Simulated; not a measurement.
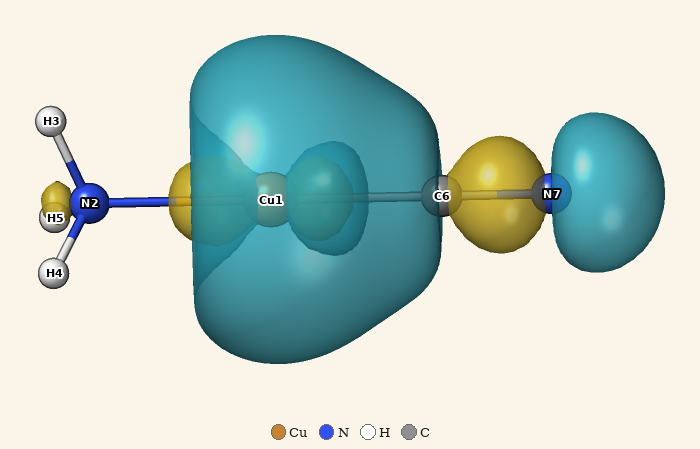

CH3CuN2 (Cu(NH3)(CN)). The HOMO at ±0.08 Å⁻³ᐟ² (yellow and cyan are the two phases), seen at an oblique angle.

Geometry: r2SCAN-D4/def2-SVP.

The calculation used an electronic-structure code, RKS PBE0-D4/def2-TZVP.

```xyz
7

Cu    0.0014    0.0057   -0.5866
N    -0.0026   -0.0139    1.3524
H    -0.1889    0.9110    1.7501
H     0.8938   -0.3217    1.7398
H    -0.7152   -0.6429    1.7332
C     0.0048    0.0246   -2.4091
N     0.0068    0.0371   -3.5799
```

> Where does this orbital lie, and at what energy?

It lies mainly on Cu1 (about 75 %), C6 (about 10 %) and N7 (about 10 %). Its energy is −7.17 eV.

Time and hardware: the PBE0-D4/def2-TZVP single point behind this (7 atoms in its input) took 1.4 s of wall time on 4 threads of Arm Neoverse V2. The host was shared with other jobs. The program was a development build.
